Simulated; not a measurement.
# interstitial B in Na: molecular dynamics, part 2 of 3

The plan is to see whether the interstitial stays in its void or moves on. The start is relaxed first. Runs: 200 steps of 1 fs under a Nosé-Hoover thermostat at 1200 K; 280 steps of 1.5 fs under a Langevin thermostat at 1680 K. The host cell (bcc) has 16 atoms; the extra atom is the last.

DFT PBE, plane waves, PAW, scalar-relativistic, no spin polarisation.

## 6. What the atoms did

The trajectory, every 8 steps (energies from step 0); msd is the mean square displacement from the start, the centre of mass held:

```
time (fs)  T (K)  potential energy change (meV/atom)  conserved energy change (meV/atom)  msd Na (Å²)  msd B (Å²)
      0.0   1200                                 0.0                                0.00        0.000       0.000
      8.0   1169                                 3.8                                0.00        0.008       0.004
     16.0   1085                                14.1                                0.00        0.032       0.014
     24.0    970                                28.3                                0.01        0.069       0.023
     32.0    846                                43.8                                0.01        0.116       0.029
     40.0    726                                59.2                                0.01        0.171       0.039
     48.0    612                                74.0                                0.01        0.228       0.063
     56.0    513                                87.4                                0.01        0.286       0.107
     64.0    440                                97.8                                0.01        0.341       0.164
     72.0    405                               103.8                                0.01        0.392       0.223
     80.0    409                               105.5                                0.01        0.439       0.277
     88.0    440                               104.3                                0.01        0.482       0.323
     96.0    481                               102.6                                0.01        0.523       0.365
    104.0    517                               102.4                                0.01        0.561       0.410
    112.0    539                               104.5                                0.01        0.599       0.461
    120.0    546                               109.0                                0.01        0.636       0.516
    128.0    546                               115.0                                0.01        0.673       0.569
    136.0    550                               120.8                                0.01        0.709       0.616
    144.0    575                               124.8                                0.01        0.744       0.654
    152.0    632                               125.8                                0.01        0.777       0.685
    160.0    727                               123.7                                0.01        0.808       0.716
    168.0    853                               120.0                                0.01        0.840       0.758
    176.0    995                               116.6                                0.01        0.875       0.830
    184.0   1137                               115.6                                0.01        0.914       0.952
    192.0   1263                               118.8                                0.01        0.961       1.146
    200.0   1350                               128.3                                0.01        1.018       1.423
```

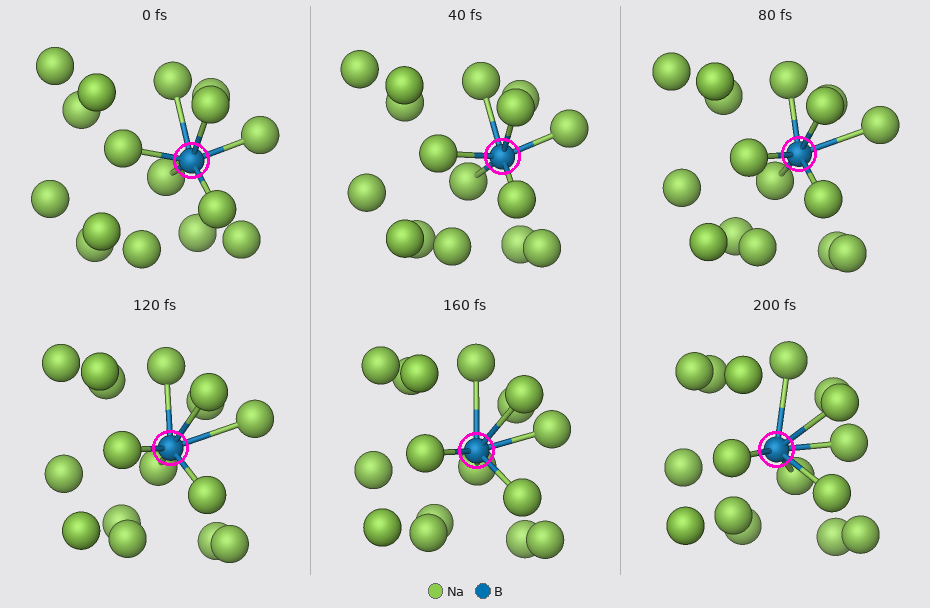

The system at six times, viewed slightly off an axis. Each atom of the cell is drawn once, at one copy chosen for all pictures, so bonds across the cell's faces may be missing. Atoms are followed across the cell's faces. Sticks are the contacts of the first frame, kept unless stretched by 40 %.

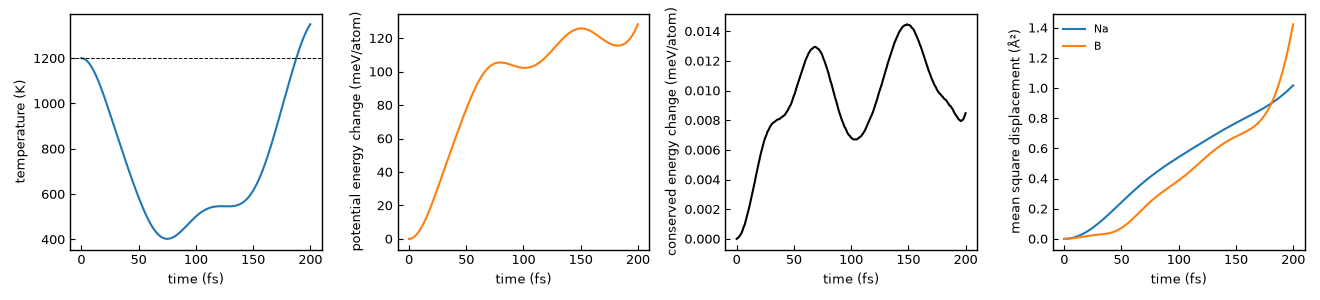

Time series of the run, each on its own scale. The dashed line is the set temperature.

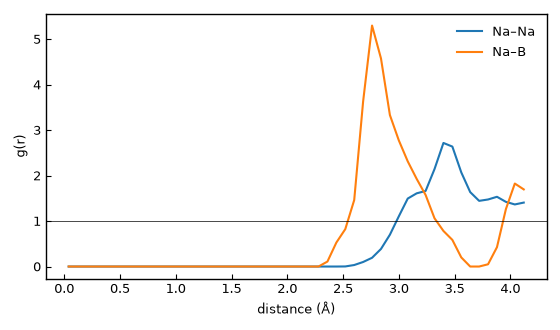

Pair distribution functions over the second half of the run, in bins of 0.08 Å, lightly smoothed, out to 4.2 Å.

First peaks of g(r) (not always the tallest), and, where a minimum follows, the mean number of second-named atoms round a first-named one up to the next minimum:

```
 pair  peak (Å)  height  minimum (Å)  neighbours
Na–Na      3.40     2.7            -           -
 Na–B      2.76     5.3         3.64         0.4
```

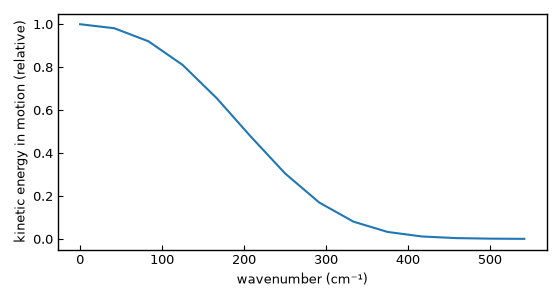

Power spectrum of the mass-weighted velocities; a run of 200 fs resolves no finer than about 330 cm⁻¹.

## 7. Frames from the trajectory

Positions (Å) and forces (eV/Å):

```xyz
17
Lattice="8.460 0.000 0.000 0.000 8.460 0.000 0.000 0.000 8.460" Properties=species:S:1:pos:R:3:forces:R:3 pbc="T T T" time_fs=33.0 T=831 dE=0.7769
Na   -0.002    0.347    0.037    0.030    0.282   -0.085
Na    4.413    0.154    0.184   -0.086   -0.016   -0.138
Na    0.473    3.815   -0.187   -0.300   -0.050   -0.029
Na    0.058   -0.615    4.486   -0.010    0.260    0.164
Na    1.850    2.075    2.631   -0.046    0.167   -0.186
Na    4.380    4.333    0.396   -0.013   -0.265   -0.015
Na    4.258    0.147    3.545   -0.018   -0.339    0.295
Na    6.519    1.939    2.359    0.135    0.305    0.050
Na   -0.310    4.662    4.701    0.248   -0.338   -0.094
Na    1.790    6.178    1.502   -0.031    0.238    0.214
Na    2.308    1.946    5.904    0.014    0.030    0.176
Na    4.050    4.894    3.943   -0.005   -0.151   -0.037
Na    6.922    6.207    1.627   -0.123    0.029   -0.024
Na    5.819    2.411    6.219    0.108   -0.104   -0.052
Na    2.129    6.114    6.771    0.562    0.152   -0.450
Na    6.096    6.094    6.388   -0.153    0.303    0.216
B    -0.103    6.466    7.719   -0.311   -0.504   -0.005
17
Lattice="8.460 0.000 0.000 0.000 8.460 0.000 0.000 0.000 8.460" Properties=species:S:1:pos:R:3:forces:R:3 pbc="T T T" time_fs=67.0 T=422 dE=1.7101
Na    0.013    0.392    0.184    0.040   -0.312   -0.347
Na    4.570    0.045    0.123   -0.087   -0.042   -0.211
Na    0.834    3.751   -0.231   -0.449   -0.312    0.048
Na    0.120   -0.829    4.338    0.035    0.407    0.201
Na    1.733    2.111    2.746   -0.074    0.247   -0.293
Na    4.535    4.583    0.614    0.003   -0.332   -0.045
Na    4.279    0.400    3.291   -0.098   -0.413    0.402
Na    6.585    1.897    2.302    0.215    0.429    0.076
Na   -0.513    4.649    4.663    0.377   -0.500   -0.045
Na    1.808    6.112    1.524   -0.092    0.328    0.193
Na    2.229    1.780    5.761    0.034   -0.014    0.308
Na    3.863    5.269    3.954    0.022   -0.204    0.005
Na    7.091    6.077    1.688   -0.278    0.051    0.139
Na    5.609    2.670    6.299    0.072   -0.208   -0.041
Na    2.095    5.955    6.857    0.204    0.404   -0.438
Na    6.030    5.972    6.360   -0.375    0.471    0.129
B    -0.381    6.183    7.791    0.451    0.000   -0.080
17
Lattice="8.460 0.000 0.000 0.000 8.460 0.000 0.000 0.000 8.460" Properties=species:S:1:pos:R:3:forces:R:3 pbc="T T T" time_fs=100.0 T=501 dE=1.7378
Na    0.046    0.313    0.182   -0.016   -0.398   -0.335
Na    4.691   -0.082   -0.032   -0.111    0.099   -0.011
Na    1.006    3.557   -0.258   -0.262   -0.076    0.018
Na    0.196   -0.866    4.282   -0.067    0.295    0.234
Na    1.586    2.261    2.735    0.140    0.147   -0.140
Na    4.690    4.684    0.818   -0.176   -0.335   -0.114
Na    4.259    0.473    3.209   -0.036   -0.229    0.234
Na    6.745    2.046    2.276   -0.025    0.200    0.025
Na   -0.553    4.413    4.611    0.260   -0.164    0.242
Na    1.788    6.192    1.625   -0.064    0.144   -0.197
Na    2.163    1.601    5.751    0.078   -0.060    0.213
Na    3.683    5.560    3.967    0.148   -0.266    0.013
Na    7.148    5.968    1.799   -0.124    0.136   -0.032
Na    5.425    2.843    6.362    0.042   -0.220   -0.022
Na    2.171    5.966    6.747   -0.054    0.250   -0.067
Na    5.821    6.063    6.398    0.204    0.337    0.027
B    -0.346    5.842    7.789    0.062    0.142   -0.089
17
Lattice="8.460 0.000 0.000 0.000 8.460 0.000 0.000 0.000 8.460" Properties=species:S:1:pos:R:3:forces:R:3 pbc="T T T" time_fs=133.0 T=547 dE=2.0183
Na    0.072    0.038    0.017   -0.158   -0.167   -0.215
Na    4.770   -0.173   -0.209   -0.226    0.395    0.372
Na    1.070    3.298   -0.285   -0.123    0.253   -0.133
Na    0.247   -0.762    4.328   -0.247    0.121    0.130
Na    1.491    2.502    2.655    0.487   -0.061    0.087
Na    4.780    4.638    0.995   -0.387   -0.258   -0.215
Na    4.221    0.443    3.233    0.081   -0.006    0.055
Na    6.917    2.311    2.252   -0.305   -0.218   -0.158
Na   -0.469    4.063    4.670    0.126    0.270    0.537
Na    1.736    6.356    1.656    0.073   -0.070   -0.378
Na    2.128    1.370    5.842    0.172   -0.008    0.018
Na    3.550    5.761    3.983    0.268   -0.358   -0.089
Na    7.152    5.909    1.920    0.052    0.180   -0.123
Na    5.237    2.939    6.421    0.051   -0.105   -0.041
Na    2.234    6.100    6.587   -0.249   -0.028    0.336
Na    5.668    6.318    6.447    0.645   -0.181   -0.234
B    -0.213    5.601    7.707   -0.260    0.242    0.051
17
Lattice="8.460 0.000 0.000 0.000 8.460 0.000 0.000 0.000 8.460" Properties=species:S:1:pos:R:3:forces:R:3 pbc="T T T" time_fs=167.0 T=836 dE=2.0477
Na    0.019   -0.385   -0.307   -0.341    0.471   -0.053
Na    4.753   -0.092   -0.245   -0.247    0.365    0.494
Na    1.077    3.096   -0.382   -0.138    0.383   -0.092
Na    0.184   -0.565    4.447   -0.321   -0.010   -0.166
Na    1.613    2.783    2.595    0.442   -0.109    0.202
Na    4.699    4.447    1.105   -0.353   -0.032   -0.268
Na    4.212    0.397    3.298    0.139    0.137   -0.012
Na    6.990    2.542    2.150   -0.173   -0.387   -0.107
Na   -0.296    3.746    5.012   -0.030    0.337    0.370
Na    1.711    6.531    1.513    0.224   -0.158   -0.118
Na    2.179    1.079    5.973    0.327    0.157   -0.076
Na    3.515    5.827    3.960    0.204   -0.359   -0.080
Na    7.170    5.925    2.012   -0.037    0.111   -0.082
Na    5.028    3.002    6.473    0.080    0.018   -0.103
Na    2.195    6.255    6.544   -0.146   -0.343    0.335
Na    5.792    6.559    6.392    0.469   -0.416   -0.306
B    -0.294    5.525    7.647   -0.099   -0.166    0.061
17
Lattice="8.460 0.000 0.000 0.000 8.460 0.000 0.000 0.000 8.460" Properties=species:S:1:pos:R:3:forces:R:3 pbc="T T T" time_fs=200.0 T=1350 dE=2.1815
Na   -0.211   -0.675   -0.727   -0.197    0.804    0.449
Na    4.615    0.188   -0.047    0.023   -0.013    0.197
Na    1.026    3.028   -0.526    0.222    0.033    0.647
Na   -0.047   -0.310    4.512    0.002    0.166   -0.468
Na    1.979    3.071    2.622   -0.170   -0.258    0.270
Na    4.423    4.187    1.103    0.058    0.187   -0.335
Na    4.272    0.404    3.376    0.152    0.120    0.008
Na    6.992    2.637    1.967    0.113   -0.257    0.007
Na   -0.100    3.525    5.605   -0.380    0.241   -0.680
Na    1.784    6.676    1.269    0.104   -0.044    0.217
Na    2.402    0.792    6.097    0.193    0.233   -0.150
Na    3.580    5.730    3.897    0.113   -0.085    0.107
Na    7.175    6.003    2.077   -0.128   -0.010   -0.155
Na    4.811    3.089    6.484    0.183    0.118   -0.183
Na    2.074    6.270    6.652    0.118   -0.625   -0.089
Na    6.166    6.653    6.171   -0.469   -0.421   -0.162
B    -0.508    5.261    7.663    0.062   -0.191    0.320
```

On run 1: Against a set 1200 K the second half averages 766 K, going from 501 to 1350 K over that half. The conserved energy strays from its start by at most 0.01 meV/atom, under 0.1 % of the mean kinetic energy, which is good for a step of 1 fs. The farthest move is 1.63 Å against a mean nearest distance of 3.5 Å: a large displacement, and the run is too short to tell whether atoms leave their places. The interstitial B17 strays up to 1.23 Å from where this run began and ends 1.23 Å from it (the host's drift taken out).

## 8. Run 2

280 steps of 1.5 fs under a Langevin thermostat at 1680 K, starting from the last frame of an earlier run, with new velocities.

input.yaml reads:

```yaml
accuracy: low
crystal:
  lattice:
    - [8.46, 0.0, 0.0]
    - [0.0, 8.46, 0.0]
    - [0.0, 0.0, 8.46]
  atoms:
    - { symbol: Na, position: [-0.02496161, -0.07974552, -0.08597122] }
    - { symbol: Na, position: [0.54549534, 0.02223606, -0.00560055] }
    - { symbol: Na, position: [0.12124301, 0.35789381, -0.06212284] }
    - { symbol: Na, position: [-0.00556047, -0.03666011, 0.53335338] }
    - { symbol: Na, position: [0.23390848, 0.36301078, 0.30988606] }
    - { symbol: Na, position: [0.52283137, 0.49488959, 0.13032394] }
    - { symbol: Na, position: [0.50498716, 0.04775425, 0.39910595] }
    - { symbol: Na, position: [0.82651011, 0.31170989, 0.23254189] }
    - { symbol: Na, position: [-0.01181722, 0.41665746, 0.66256187] }
    - { symbol: Na, position: [0.21092544, 0.78906753, 0.14996667] }
    - { symbol: Na, position: [0.28391328, 0.09365501, 0.72070945] }
    - { symbol: Na, position: [0.42320345, 0.67730525, 0.46058693] }
    - { symbol: Na, position: [0.84814286, 0.70962224, 0.24552395] }
    - { symbol: Na, position: [0.56870308, 0.36515531, 0.76640397] }
    - { symbol: Na, position: [0.24509745, 0.74112998, 0.78627875] }
    - { symbol: Na, position: [0.72887768, 0.7864246, 0.72947828] }
    - { symbol: B, position: [-0.06003164, 0.6218059, 0.90574751] }
basis:
  ecutwfc: 420.0
kpoints:
  mp_grid: { grid: [2, 2, 2] }
hamiltonian:
  xc: pbe
scf:
  occupations: { method: fermi_dirac, width: 0.15 }
  lower_state_search: "off"
md:
  timestep: 1.5
  n_steps: 280
  ensemble: nvt_langevin
  temperature: 1680.0
  initial_velocities: maxwell_boltzmann
  seed: 340707
  friction: 0.02
```

Started as:

```
$ dft run input.yaml --threads 2 --pin off --max-ram 5120MiB --backend cpu --events-out ev --progress --plain --runs-dir out
```

Log, shortened:

```text
Warning: md: disabling space-group detection — thermal motion breaks the input geometry's symmetry, so no spatial operation reduces the k-mesh or symmetrises the density; time reversal is kept, so that k and −k are solved as one point where they differ and the mesh holds both, and exact [...]
Warning: RAYON_NUM_THREADS=2 ignored (pool sized by the plan → 2); use --threads N
band count auto-derived: 94 (N_el = 147.0; filled up to band 74; 91 by the electrons, moments and atoms)
[...]
Pseudopotentials: kind: paw
Pseudopotential: Na, paw, valence charge 9, recommended cutoff 420 eV (normal), Na.paw
[...]
md step    18: t =    27.00 fs  T =  1198.7 K  F+E_penalty+E_count = -23933.41738403 eV  E_kin = 2.634036 eV  (6 SCF iters)
[...]
md step    27: t =    40.50 fs  T =  1336.6 K  F+E_penalty+E_count = -23933.68973201 eV  E_kin = 2.937054 eV  (5 SCF iters)
[...]
md step    36: t =    54.00 fs  T =  1749.8 K  F+E_penalty+E_count = -23933.83503293 eV  E_kin = 3.845085 eV  (6 SCF iters)
md step    37: t =    55.50 fs  T =  1684.4 K  F+E_penalty+E_count = -23933.83495110 eV  E_kin = 3.701356 eV  (5 SCF iters)
md step    38: t =    57.00 fs  T =  1769.2 K  F+E_penalty+E_count = -23933.83492370 eV  E_kin = 3.887655 eV  (6 SCF iters)
```

## 9. The output, continued: dynamics from the last frame of the run before

The log, continued, shortened:

```text
md step    39: t =    58.50 fs  T =  1744.9 K  F+E_penalty+E_count = -23933.83177911 eV  E_kin = 3.834263 eV  (6 SCF iters)
[...]
md step    62: t =    93.00 fs  T =  1992.4 K  F+E_penalty+E_count = -23932.96986465 eV  E_kin = 4.378056 eV  (6 SCF iters)
[...]
md step    85: t =   127.50 fs  T =  1704.6 K  F+E_penalty+E_count = -23931.42565367 eV  E_kin = 3.745759 eV  (5 SCF iters)
[...]
  atom   3  Na     0.23642791    -0.84842350     0.65834377
  atom   4  Na    -0.05007298     0.04921963    -0.30898131
  atom   5  Na    -0.01037290    -0.11493030    -0.10336667
  atom   6  Na     0.09121661     0.06239656    -0.02836063
  atom   7  Na     0.54575651     0.18233161     0.12557183
  atom   8  Na    -0.24742961     0.72253176    -0.11618000
[...]
--- MD trajectory: 280 steps, t = 0.0 → 420.0 fs ---
  final state: T = 2555.2 K   F+E_penalty+E_count = -23932.98177165 eV   E_kin = 5.614879 eV
```

It took 34 min on 2 threads of Arm Neoverse V2, shared host; peak memory 1.3 GiB.

## 10. What the atoms did

One step in 11; energies are changes from step 0; msd is the mean square displacement from the start, the centre of mass held:

```
time (fs)  T (K)  potential energy change (meV/atom)  msd Na (Å²)  msd B (Å²)
      0.0   1581                                 0.0        0.000       0.000
     16.5   1374                                 7.8        0.036       0.039
     33.0   1239                                -2.1        0.119       0.061
     49.5   1674                               -20.9        0.222       0.051
     66.0   1598                               -17.2        0.344       0.011
     82.5   1578                                 1.8        0.503       0.051
     99.0   1724                                49.1        0.698       0.107
    115.5   1535                                99.4        0.888       0.153
    132.0   1939                               130.7        1.023       0.379
    148.5   1592                               148.6        1.114       0.584
    165.0   1186                               136.1        1.156       0.641
    181.5   1805                               115.2        1.135       0.480
    198.0   1901                               113.9        1.189       0.496
    214.5   2204                               109.2        1.291       0.329
    231.0   2573                                69.5        1.464       0.338
    247.5   2361                                54.2        1.678       0.900
    264.0   2144                                61.9        1.856       1.769
    280.5   1806                                73.0        2.060       2.677
    297.0   2131                                37.4        2.295       3.467
    313.5   1938                                48.5        2.633       4.360
    330.0   2119                                71.9        2.986       4.178
    346.5   1764                               110.1        3.414       3.772
    363.0   1680                               106.8        3.701       3.161
    379.5   2230                                70.6        3.768       2.500
    396.0   1881                                57.6        3.859       2.136
    412.5   2413                                38.6        4.078       2.673
    420.0   2555                                29.1        4.237       3.034
```

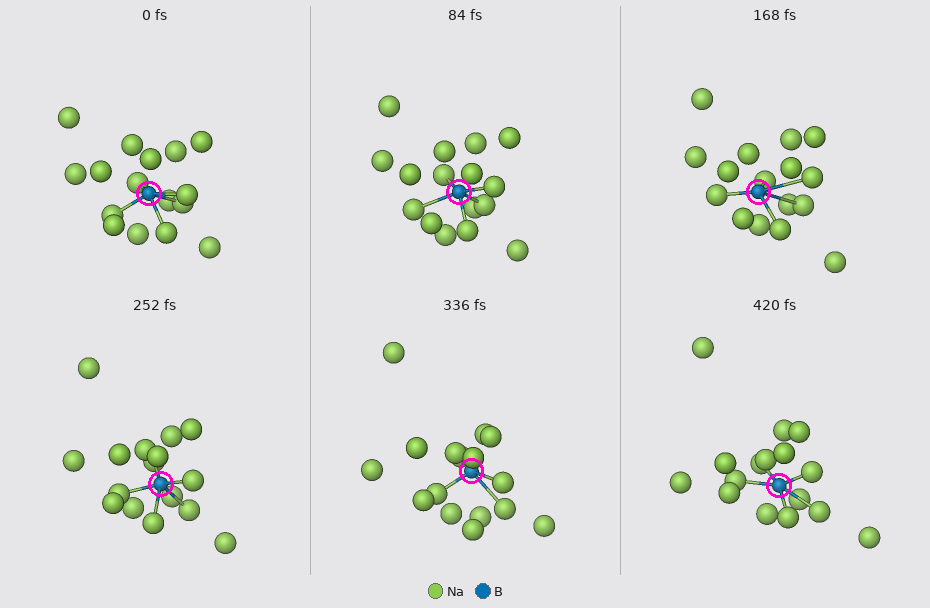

Six frames of the run, seen slightly off an axis. Each atom of the cell is drawn once, at one copy chosen for all pictures, so bonds across the cell's faces may be missing. Atoms are followed across the cell's faces. Sticks are the contacts of the first frame, kept unless stretched by 40 %.

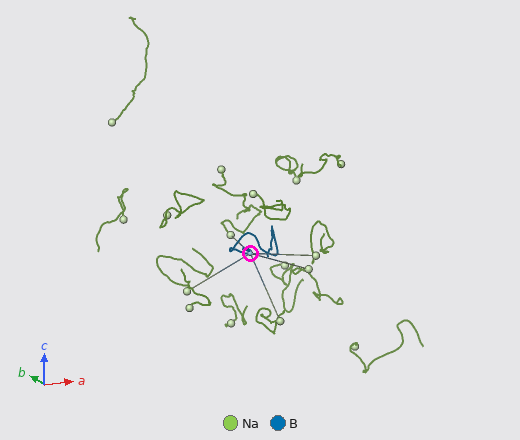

The track of every atom over the whole run, drawn from its starting place (pale balls).

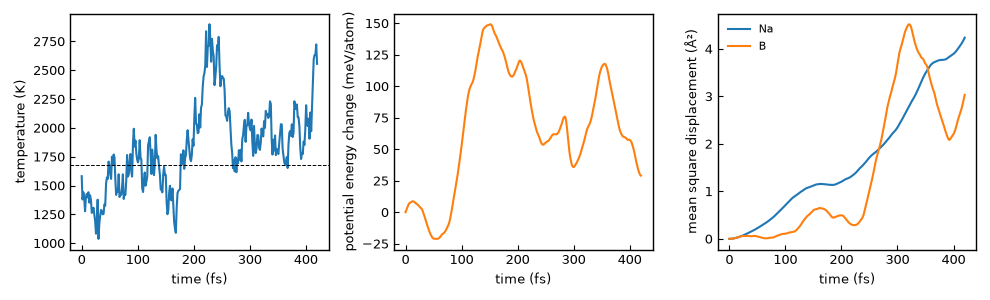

Time series of the run, each on its own scale. The dashed line is the set temperature.

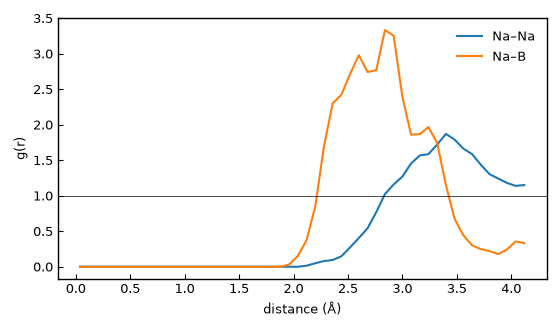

Pair distribution functions over the second half of the run, in bins of 0.08 Å, lightly smoothed, out to 4.2 Å.

First peaks of g(r) (not always the tallest), and, where a minimum follows, the mean number of second-named atoms round a first-named one up to the next minimum:

```
 pair  peak (Å)  height  minimum (Å)  neighbours
Na–Na      3.40     1.9            -           -
 Na–B      2.60     3.0         3.88         0.5
```

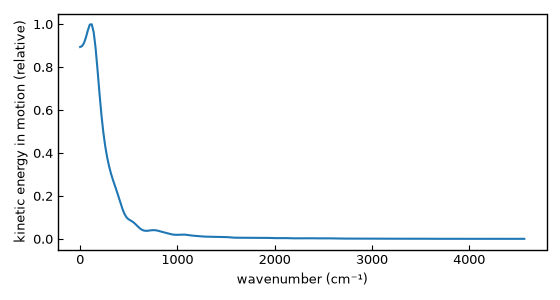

Power spectrum of the mass-weighted velocities; a run of 420 fs resolves no finer than about 160 cm⁻¹.

Maxima of the velocity power spectrum (cm⁻¹, relative height; resolution about 160 cm⁻¹): 120 (100).

[end of part 2 of 3]
